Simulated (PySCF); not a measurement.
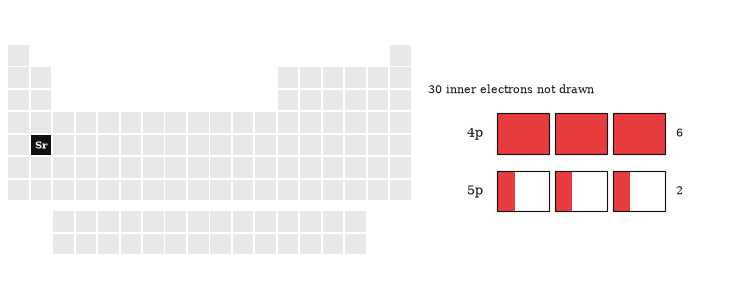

*Left, the place of strontium in the periodic table; right, the outer shells of the nominal configuration: a box for each of the 2l + 1 orbitals, shaded by the share of the shell that is filled, with the electron count at the right.*

## Run report: Sr, atomic calculation

Sr, configuration 1s2 2s2 2p6 3s2 3p6 3d10 4s2 4p6 5p2, multiplicity 3. Computed at this level: unrestricted PBE, x2c-QZVPPall, spin-free X2C-1e, Gaussian nucleus (PySCF).

### Input file
```python
from pyscf import gto, scf, dft, mp, cc
import basis_set_exchange as bse
mol = gto.M(atom="Sr 0 0 0", charge=0, spin=2, symmetry="D2h",
            basis=gto.basis.parse(bse.get_basis("x2c-QZVPPall", elements=["Sr"], fmt="nwchem")),
            nucmod="G")
mf = dft.UKS(mol, xc="PBE").sfx2c1e()
mf.irrep_nelec = {'Ag': (6, 6), 'B1g': (1, 1), 'B2g': (1, 1), 'B3g': (1, 1), 'B1u': (4, 3), 'B2u': (4, 3), 'B3u': (3, 3)}
mf.kernel()
```

The script is an equivalent of what the driver set up; the driver started from orbitals of its own, so the log can be shorter than this script's would be, and it computed the properties (radii, ⟨L²⟩, response) afterwards. It held the occupations shell by shell, which the script's counts by irreducible representation don't always enforce.

### Output (extracts)
```
damping factor = 0
level_shift factor = 0
DIIS = <class 'pyscf.scf.diis.CDIIS'>
diis_start_cycle = 1
diis_space = 10
diis_damp = 0
SCF conv_tol = 1e-09
SCF conv_tol_grad = None
number electrons alpha = 20  beta = 18
XC functionals = PBE
    J. P. Perdew, K. Burke, and M. Ernzerhof.,  Phys. Rev. Lett. 77, 3865 (1996)
    J. P. Perdew, K. Burke, and M. Ernzerhof.,  Phys. Rev. Lett. 78, 1396 (1997)
    J. P. Perdew, K. Burke, and M. Ernzerhof.,  Phys. Rev. Lett. 77, 3865 (1996)
    J. P. Perdew, K. Burke, and M. Ernzerhof.,  Phys. Rev. Lett. 78, 1396 (1997)
cycle= 1 E= -3178.75135198953  delta_E= -0.0227  |g|= 0.0531  |ddm|= 0.398
cycle= 2 E= -3178.75155301567  delta_E= -0.000201  |g|= 0.0351  |ddm|= 0.0421
cycle= 3 E= -3178.75161968364  delta_E= -6.67e-05  |g|= 0.00217  |ddm|= 0.0087
cycle= 4 E= -3178.75162083061  delta_E= -1.15e-06  |g|= 0.000955  |ddm|= 0.00343
cycle= 5 E= -3178.75162102445  delta_E= -1.94e-07  |g|= 3.37e-05  |ddm|= 0.000897
cycle= 6 E= -3178.75162102719  delta_E= -2.73e-09  |g|= 4.12e-06  |ddm|= 0.000168
cycle= 7 E= -3178.75162102726  delta_E= -7.64e-11  |g|= 1.61e-07  |ddm|= 3.62e-05
converged SCF energy = -3178.75162102726  <S^2> = 2.0000083  2S+1 = 3.0000055
```

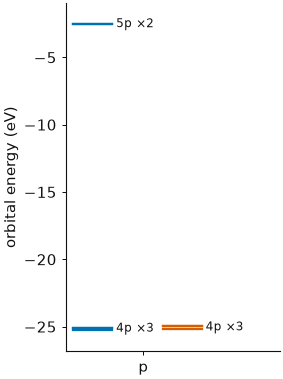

*Orbital energies of the mean field, from the top down to −25.2 eV, by angular momentum, α spin at the left of each column and β at the right; ×n counts the orbitals under one label. Empty levels that the record names by l alone aren't drawn.*

The highest filled orbital is 5p α at −2.53 eV, the lowest empty one s α at −4.86 eV.

### Summary

- outcome: converged
- total energy: −3178.7516 hartree
- ⟨S²⟩: 2.000
- ⟨L²⟩: 2.02
- SCF iterations: 7
- hardware: 1 CPU thread, shared host
- CPU time: 3.6 s (integrals apart)

### Notes

The driver held the occupations shell by shell, and empty s and d levels lie below the filled 5p. This is not the ground configuration of the species.
